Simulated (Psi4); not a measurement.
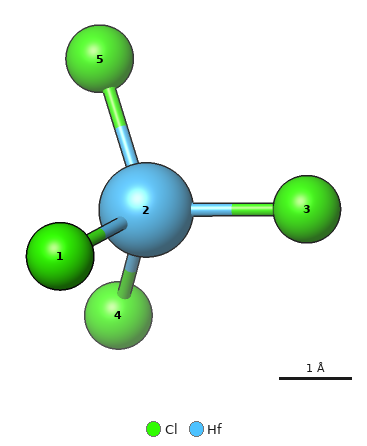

*The structure as given in the input (ball-and-stick view, seen at a tilt; atoms are numbered from 1 in the order of the input). Sticks mark near contacts.*

Bond lengths as drawn: Cl–Hf 2.32 Å.

**Run report: HfCl$_{4}$, energy and gradient calculation**

HfCl$_{4}$, computed with SVWN5/def2-SVP, RKS, core potentials def2 (Psi4 1.11).

The geometry comes from this level: PBE0-D4/def2-TZVP.

**Input (cl4hf.py)**
```python
import psi4

psi4.set_memory(2200000000)
psi4.set_num_threads(1)
psi4.core.set_output_file('run.log', False)

mol = psi4.geometry("""
Cl    -0.049920    -0.218520     2.307050
Hf     0.000120    -0.000030     0.000030
Cl     1.506260    -1.521760    -0.888040
Cl    -2.112190    -0.411630    -0.860750
Cl     0.655730     2.151940    -0.558290
symmetry c1
""")

options = {'basis': 'def2-SVP', 'puream': True, 'e_convergence': 1e-09, 'd_convergence': 1e-08, 'scf_type': 'pk', 'dft_radial_points': 99, 'dft_spherical_points': 590}
psi4.set_options(options)

energy_value, wavefunction = psi4.gradient('scf', dft_functional={"name": "SVWN5", "x_functionals": {"LDA_X": {}}, "c_functionals": {"LDA_C_VWN": {}}}, molecule=mol, return_wfn=True)
psi4.oeprop(wavefunction, 'DIPOLE', 'WIBERG_LOWDIN_INDICES', 'MAYER_INDICES')
print('gradient / Eh bohr^-1')
print(energy_value.np.round(6))
print(f'energy = {wavefunction.energy():.10f} Eh')
for k, v in sorted(psi4.core.scalar_variables().items()):
    print(f'{k:45s} {v:18.10f}')
```

Run on 1 thread of Intel Xeon (Sapphire Rapids), 32 GiB of memory available, shared host.

Run as:
```bash
python cl4hf.py
```

**What the program printed**
```
gradient() will perform analytic gradient computation.

   => Loading Basis Set <=

    Name: DEF2-SVP
    Role: ORBITAL
    Keyword: BASIS

    !!!  WARNING: ECP capability is in beta. Please check occupations closely.  !!!

         ---------------------------------------------------------
                                   SCF
                              RKS Reference
                        1 Threads,   2098 MiB Core
         ---------------------------------------------------------

  ==> Geometry <==

    Molecular point group: c1
    Full point group: C1

    Geometry (in Angstrom), charge = 0, multiplicity = 1:

       Center              X                  Y                   Z               Mass
    ------------   -----------------  -----------------  -----------------  -----------------
         CL          -0.049974396903    -0.218506400774     2.307036400774    34.968852682000
         HF           0.000065603097    -0.000016400774     0.000016400774   179.946557000000
         CL           1.506205603097    -1.521746400774    -0.888053599226    34.968852682000
         CL          -2.112244396903    -0.411616400774    -0.860763599226    34.968852682000
         CL           0.655675603097     2.151953599226    -0.558303599226    34.968852682000

  Running in c1 symmetry.

  Rotational constants: A =      0.03365  B =      0.03365  C =      0.03365 [cm^-1]
  Rotational constants: A =   1008.84222  B =   1008.77695  C =   1008.66601 [MHz]
  Nuclear repulsion =  428.719924123806209

  Charge       = 0
  Multiplicity = 1
  Electrons    = 80
  Nalpha       = 40
  Nbeta        = 40

  ==> Algorithm <==

  SCF Algorithm Type is PK.
  DIIS enabled.
  MOM disabled.
  Fractional occupation disabled.
  Guess Type is SAD.
  Energy threshold   = 1.00e-09
  Density threshold  = 1.00e-08
  Integral threshold = 1.00e-12

  ==> Primary Basis <==

  Basis Set: DEF2-SVP
    Blend: DEF2-SVP
    Number of shells: 44
    Number of basis functions: 104
    Number of Cartesian functions: 113
    Spherical Harmonics?: true
    Max angular momentum: 3

  Core potential: DEF2-SVP
    Number of shells: 4
    Number of ECP primitives: 10
    Number of ECP core electrons: 60
    Max angular momentum: 3

  ==> DFT Potential <==

   => LibXC <=

    Version 7.1.2

   => Composite Functional: SVWN5 <=

    Slater exchange
    Vosko, Wilk & Nusair (VWN5)

    Deriv               =              1
    GGA                 =          FALSE
    Meta                =          FALSE

    Exchange Hybrid     =          FALSE
    MP2 Hybrid          =          FALSE

   => Exchange Functionals <=

    1.0000         XC_LDA_X

   => Correlation Functionals <=

    1.0000     XC_LDA_C_VWN

   => LibXC Density Thresholds  <==

    XC_LDA_C_VWN:  1.00E-15
    XC_LDA_X:  1.00E-15

   => Molecular Quadrature <=

    Radial Scheme          =       TREUTLER
    Pruning Scheme         =           NONE
    Nuclear Scheme         =       TREUTLER

    Blocking Scheme        =         OCTREE
    BS radius alpha        =              1
    Pruning alpha          =              1
    Radial Points          =             99
    Spherical Points       =            590
    Total Points           =         278606
    Total Blocks           =           2234
    Max Points             =            255
    Max Functions          =             92
    Weights Tolerance      =       1.00E-15

  ==> Integral Setup <==

  Using in-core PK algorithm.
   Calculation information:
      Number of atoms:                   5
      Number of AO shells:              44
      Number of primitives:             91
      Number of atomic orbitals:       113
      Number of basis functions:       104

      Integral cutoff                 1.00e-12
      Number of threads:                 1

  Performing in-core PK
  Using 29817060 doubles for integral storage.
  We computed 347504 shell quartets total.
  Whereas there are 490545 unique shell quartets.

  ==> DiskJK: Disk-Based J/K Matrices <==

    J tasked:                  Yes
    K tasked:                   No
    wK tasked:                  No
    Memory [MiB]:             1441
    Schwarz Cutoff:          1E-12

  Cached 100.0% of DFT collocation blocks in 0.129 [GiB].

  Minimum eigenvalue in the overlap matrix is 9.2711722332E-03.
  Reciprocal condition number of the overlap matrix is 2.3937337715E-03.
    Using symmetric orthogonalization.

  ==> Pre-Iterations <==

  SCF Guess: Superposition of Atomic Densities via on-the-fly atomic UHF (no occupation information).

   -------------------------
    Irrep   Nso     Nmo
   -------------------------
     A        104     104
   -------------------------
    Total     104     104
   -------------------------

  ==> Iterations <==

                        Total Energy        Delta E     RMS |[F,P]|

   @RKS iter SAD: -1882.20869291164695   -1.88221e+03   0.00000e+00
   @RKS iter   1: -1882.43728110001598   -2.28588e-01   4.19884e-03 DIIS/ADIIS
   @RKS iter   2: -1882.44680730440723   -9.52620e-03   4.01899e-03 DIIS/ADIIS
   @RKS iter   3: -1882.52426027845127   -7.74530e-02   1.06780e-03 DIIS/ADIIS
   @RKS iter   4: -1882.53194525347180   -7.68498e-03   1.71154e-04 DIIS/ADIIS
   @RKS iter   5: -1882.53208633777058   -1.41084e-04   8.22910e-05 DIIS
   @RKS iter   6: -1882.53213398585399   -4.76481e-05   1.03762e-05 DIIS
   @RKS iter   7: -1882.53213466262241   -6.76768e-07   1.38017e-06 DIIS
   @RKS iter   8: -1882.53213467239038   -9.76797e-09   4.22040e-07 DIIS
   @RKS iter   9: -1882.53213467337332   -9.82936e-10   8.43442e-08 DIIS
   @RKS iter  10: -1882.53213467341629   -4.29736e-11   3.45197e-08 DIIS
   @RKS iter  11: -1882.53213467342516   -8.86757e-12   2.76715e-09 DIIS
  Energy and wave function converged.

  ==> Post-Iterations <==

   Electrons on quadrature grid:
      Ntotal   =   79.9999990470 ; deviation = -9.530e-07

    Orbital Energies [Eh]
    ---------------------

    Doubly Occupied:

       1A   -100.296390     2A   -100.296343     3A   -100.296337
       4A   -100.296334     5A     -9.159998     6A     -9.159954
       7A     -9.159948     8A     -9.159944     9A     -7.020780
      10A     -7.020755    11A     -7.020751    12A     -7.020744
      13A     -7.018255    14A     -7.018253    15A     -7.018230
      16A     -7.018229    17A     -7.018224    18A     -7.018205
      19A     -7.018203    20A     -7.018200    21A     -2.402953
      22A     -1.296526    23A     -1.296523    24A     -1.296521
      25A     -0.764045    26A     -0.750904    27A     -0.750896
      28A     -0.750891    29A     -0.384063    30A     -0.360650
      31A     -0.360643    32A     -0.360639    33A     -0.346818
      34A     -0.346818    35A     -0.327259    36A     -0.327255
      37A     -0.327251    38A     -0.308648    39A     -0.308648
      40A     -0.308647

    Virtual:

      41A     -0.111994    42A     -0.111994    43A     -0.078203
      44A     -0.078202    45A     -0.078200    46A     -0.046256
      47A      0.025624    48A      0.025624    49A      0.025624
      50A      0.089104    51A      0.137113    52A      0.137123
      53A      0.137128    54A      0.169916    55A      0.169916
      56A      0.415356    57A      0.415364    58A      0.415367
      59A      0.460233    60A      0.460239    61A      0.460241
      62A      0.498709    63A      0.548062    64A      0.548062
      65A      0.548063    66A      0.589012    67A      0.589019
      68A      0.589023    69A      0.625013    70A      0.686701
      71A      0.686703    72A      0.686708    73A      0.690053
      74A      0.690053    75A      0.703042    76A      0.703042
      77A      0.716156    78A      0.716157    79A      0.716160
      80A      0.773604    81A      0.773604    82A      0.773604
      83A      0.800617    84A      0.800628    85A      0.800635
      86A      0.910314    87A      0.910323    88A      0.910337
      89A      1.022809    90A      1.022818    91A      1.022831
      92A      1.036454    93A      1.036864    94A      1.036879
      95A      1.036906    96A      1.060420    97A      1.060421
      98A      1.179674    99A      1.337380   100A      1.337411
     101A      1.337427   102A      1.499029   103A     71.527725
     104A    706.837090

    Final Occupation by Irrep:
              A
    DOCC [    40 ]
    NA   [    40 ]
    NB   [    40 ]

  @RKS Final Energy: -1882.53213467342516

   => Energetics <=

    Nuclear Repulsion Energy =            428.7199241238062086
    One-Electron Energy =               -3475.0276758063228044
    Two-Electron Energy =                1276.6676614931639051
    DFT Exchange-Correlation Energy =    -112.8920444840726844
    Empirical Dispersion Energy =           0.0000000000000000
    VV10 Nonlocal Energy =                  0.0000000000000000
    Total Energy =                      -1882.5321346734251620

Computation Completed

Properties will be evaluated at   0.000000,   0.000000,   0.000000 [a0]

Properties computed using the SCF density matrix

 Multipole Moments:

 ------------------------------------------------------------------------------------
     Multipole            Electronic (a.u.)      Nuclear  (a.u.)        Total (a.u.)
 ------------------------------------------------------------------------------------

 L = 1.  Multiply by 2.5417464519 to convert [e a0] to [Debye]
 Dipole X            :          0.0094017           -0.0093575            0.0000443
 Dipole Y            :         -0.0023460            0.0023394           -0.0000066
 Dipole Z            :          0.0023651           -0.0023394            0.0000258
 Magnitude           :                                                    0.0000516

 ------------------------------------------------------------------------------------

	total time  =          6 seconds =       0.10 minutes

         ------------------------------------------------------------
                                   SCF GRAD
         ------------------------------------------------------------

  ==> Geometry <==

    Molecular point group: c1
    Full point group: C1

    Geometry (in Angstrom), charge = 0, multiplicity = 1:

       Center              X                  Y                   Z               Mass
    ------------   -----------------  -----------------  -----------------  -----------------
         CL          -0.049974396903    -0.218506400774     2.307036400774    34.968852682000
         HF           0.000065603097    -0.000016400774     0.000016400774   179.946557000000
         CL           1.506205603097    -1.521746400774    -0.888053599226    34.968852682000
         CL          -2.112244396903    -0.411616400774    -0.860763599226    34.968852682000
         CL           0.655675603097     2.151953599226    -0.558303599226    34.968852682000

  Nuclear repulsion =  428.719924123806209

  ==> Basis Set <==

  Basis Set: DEF2-SVP
    Blend: DEF2-SVP
    Number of shells: 44
    Number of basis functions: 104
    Number of Cartesian functions: 113
    Spherical Harmonics?: true
    Max angular momentum: 3

  Core potential: DEF2-SVP
    Number of shells: 4
    Number of ECP primitives: 10
    Number of ECP core electrons: 60
    Max angular momentum: 3

  ==> DirectJKGrad: Integral-Direct SCF Gradients <==

    Gradient:                    1
    J tasked:                  Yes
    K tasked:                   No
    wK tasked:                  No
    Integrals threads:           1
    Schwarz Cutoff:          1E-12

  ==> DFT Potential <==

   => LibXC <=

    Version 7.1.2

   => Composite Functional: SVWN5 <=

    Slater exchange
    Vosko, Wilk & Nusair (VWN5)

    Deriv               =              1
    GGA                 =          FALSE
    Meta                =          FALSE

    Exchange Hybrid     =          FALSE
    MP2 Hybrid          =          FALSE

   => Exchange Functionals <=

    1.0000         XC_LDA_X

   => Correlation Functionals <=

    1.0000     XC_LDA_C_VWN

   => LibXC Density Thresholds  <==

    XC_LDA_C_VWN:  1.00E-15
    XC_LDA_X:  1.00E-15

   => Molecular Quadrature <=

    Radial Scheme          =       TREUTLER
    Pruning Scheme         =           NONE
    Nuclear Scheme         =       TREUTLER

    Blocking Scheme        =         OCTREE
    BS radius alpha        =              1
    Pruning alpha          =              1
    Radial Points          =             99
    Spherical Points       =            590
    Total Points           =         278606
    Total Blocks           =           2234
    Max Points             =            255
    Max Functions          =             92
    Weights Tolerance      =       1.00E-15

  -Total Gradient:
     Atom            X                  Y                   Z
    ------   -----------------  -----------------  -----------------
       1       -0.000058085917    -0.000242060439     0.002255952842
       2       -0.000015231407     0.000004256701    -0.000000290962
       3        0.001462996885    -0.001461782563    -0.000876772931
       4       -0.002018905259    -0.000395508570    -0.000823011485
       5        0.000574736749     0.002086241984    -0.000518301558

	total time  =          7 seconds =       0.12 minutes

Properties will be evaluated at   0.000000,   0.000000,   0.000000 [a0]
OEProp: No title given, name of density matrix used for the following properties is 'SCF density'

 Multipole Moments:

 ------------------------------------------------------------------------------------
     Multipole            Electronic (a.u.)      Nuclear  (a.u.)        Total (a.u.)
 ------------------------------------------------------------------------------------

 L = 1.  Multiply by 2.5417464519 to convert [e a0] to [Debye]
 Dipole X            :          0.0094017           -0.0093575            0.0000443
 Dipole Y            :         -0.0023460            0.0023394           -0.0000066
 Dipole Z            :          0.0023651           -0.0023394            0.0000258
 Magnitude           :                                                    0.0000516

 ------------------------------------------------------------------------------------

  Mayer Bond Indices:

  Irrep: 1 Size: 5 x 5

                 1                   2                   3                   4                   5

    1     0.00000000000000     1.35941114975382     0.03399070150526     0.03399744213869     0.03399382055707
    2     1.35941114975382     0.00000000000000     1.35937685116034     1.35947368301828     1.35942150123152
    3     0.03399070150526     1.35937685116034     0.00000000000000     0.03399524926448     0.03399161986759
    4     0.03399744213869     1.35947368301828     0.03399524926448     0.00000000000000     0.03399836025150
    5     0.03399382055707     1.35942150123152     0.03399161986759     0.03399836025150     0.00000000000000

  Atomic Valences:

 #  #
 Irrep: 1
      1:    1.461393113954837
      2:    5.437683185163964
      3:    1.461354421797669
      4:    1.461464734672955
      5:    1.461405301907688

  Wiberg Bond Indices using Orthogonal Lowdin Orbitals:

  Irrep: 1 Size: 5 x 5

                 1                   2                   3                   4                   5

    1     0.00000000000000     1.88084067511809     0.04781208007400     0.04782072943041     0.04781601077817
    2     1.88084067511809     0.00000000000000     1.88078455962576     1.88094390676661     1.88085819257574
    3     0.04781208007400     1.88078455962576     0.00000000000000     0.04781795079617     0.04781332173929
    4     0.04782072943041     1.88094390676661     0.04781795079617     0.00000000000000     0.04782190594319
    5     0.04781601077817     1.88085819257574     0.04781332173929     0.04782190594319     0.00000000000000

  Atomic Valences:

 #  #
 Irrep: 1
      1:    2.024289495400677
      2:    7.523427334086204
      3:    2.024227912235220
      4:    2.024404492936376
      5:    2.024309431036397
```

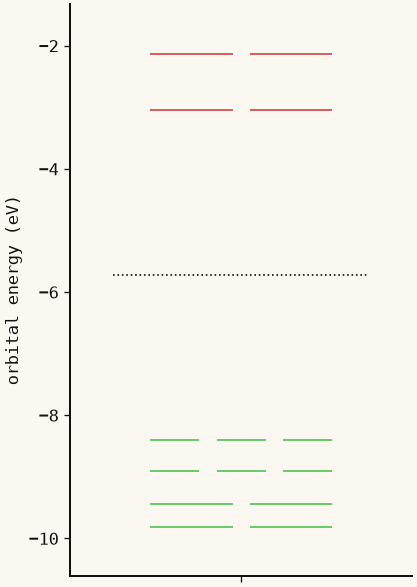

*Orbital energies near the frontier; the dotted line parts filled from empty levels, and levels within 0.02 eV of each other stand side by side.*

Highest filled −8.40 eV, lowest empty −3.05 eV, 5.35 eV apart.

**Key numbers**

```json
{"quantity": "outcome", "value": "converged"}
{"quantity": "total energy", "value": "−1882.532135 hartree"}
{"quantity": "basis functions", "value": "104"}
{"quantity": "largest force", "value": "0.117 eV/Å"}
{"quantity": "HOMO", "value": "−8.40 eV"}
{"quantity": "LUMO", "value": "−3.05 eV"}
{"quantity": "dipole moment", "value": "0.00 D"}
{"quantity": "wall time", "value": "15 s"}
{"quantity": "peak memory", "value": "0.58 GiB"}
```
